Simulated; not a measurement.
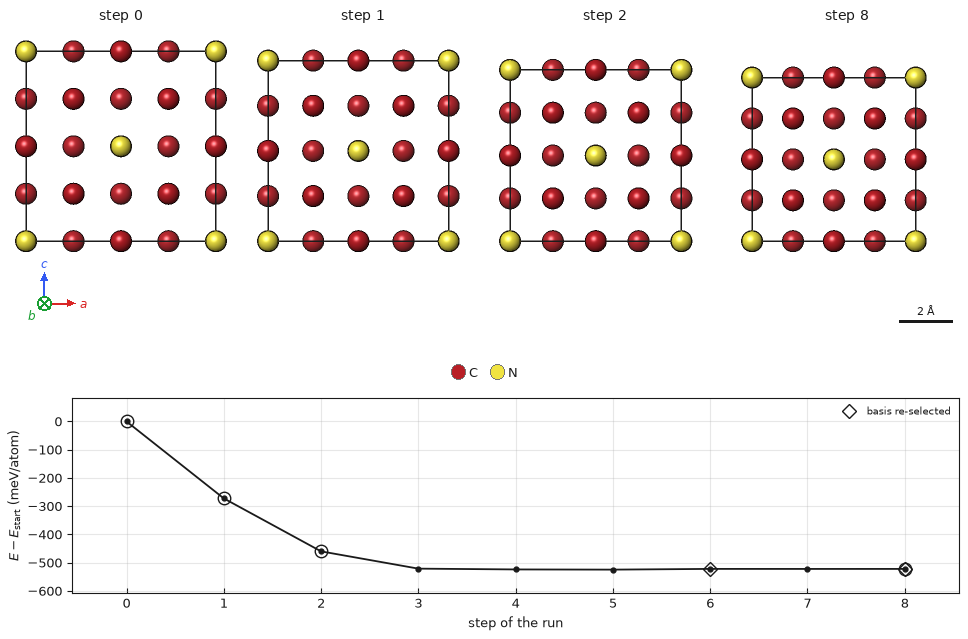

Frames of a relaxation of a crystal of C₇N (a generated structure, set up in Fm-3m) (coarse preliminary run), marked on the history of the run. A ball-and-stick model of the conventional cell (4 times the calculation's cell), seen along the b axis. Lengths and directions refer to the drawn axes.

Theory: DFT PBE, scalar-relativistic, plane waves, PAW.

The input:
```yaml
crystal:
  lattice:
    - [0.0, 3.59892833, 3.59892833]
    - [3.59892833, 0.0, 3.59892833]
    - [3.59892833, 3.59892833, 0.0]
  atoms:
    - { symbol: C, position: [0.5, 0.0, 0.0] }
    - { symbol: C, position: [0.0, 0.5, 0.5] }
    - { symbol: C, position: [0.0, 0.5, 0.0] }
    - { symbol: C, position: [0.5, 0.0, 0.5] }
    - { symbol: C, position: [0.0, 0.0, 0.5] }
    - { symbol: C, position: [0.5, 0.5, 0.0] }
    - { symbol: C, position: [0.5, 0.5, 0.5] }
    - { symbol: "N", position: [0.0, 0.0, 0.0] }
basis:
  ecutwfc: 420
kpoints:
  mp_grid: { grid: [4, 4, 4] }
hamiltonian:
  xc: pbe
scf:
  occupations: { method: gaussian, width: 0.1 }
  lower_state_search: "off"
output:
  forces: true
  stress: true
  eigenvalues: true
relax:
  adjacent_minimum: "off"
  f_tol: 0.04
  max_steps: 70
  cell: { stress_tol: 0.4 }
```

Command:
```bash
dft run input.yaml --threads 1 --pin off --max-ram 2048MiB --backend cpu --events-out ev --progress --plain --runs-dir out
```

> What happens along the run?

No atom moves by more than 0.005 Å relative to the cell. Cell: a = b = c 7.198 → 6.205 Å (−13.8 %). Volume −35.9 %. The space group stays Fm-3m (No. 225). The energy falls by 522 meV per atom in 6 accepted moves (8 points after the start). All forces vanish by symmetry, so only the cell relaxes. The pressure goes from −28.59 to 0.00 GPa. The SCF was repeated twice at an unchanged geometry on a basis and grid sized afresh for the cell, which shifted the energy by 2.6 meV per atom at most. Cost: 10 s on 1 thread of Intel(R) Xeon(R) Platinum 8275CL CPU @ 3.00GHz (Skylake/Cascade Lake) (shared host), peak memory 0.39 GiB. Energy changes below include the shifts from bases selected anew. From step 0 to 1: volume −13.9 %, energy −272 meV per atom. From step 1 to 2: volume −14.6 %, energy −187 meV per atom. From step 2 to 8: volume −12.9 %, energy −62.1 meV per atom.

```tsv
step	E − E(0), meV/atom	pressure, GPa	volume, Å³/atom	note
0	0.00	-28.59	11.654	
1	-272.34	-23.64	10.031	
2	-459.82	-15.97	8.566	
3	-520.97	5.86	7.252	
4	-523.80	-1.71	7.563	
5	-524.44	0.02	7.486	
6	-521.87	-0.47	7.486	same geometry, new basis
7	-521.98	0.01	7.466	
8	-521.94	0.00	7.466	same geometry, new basis
```
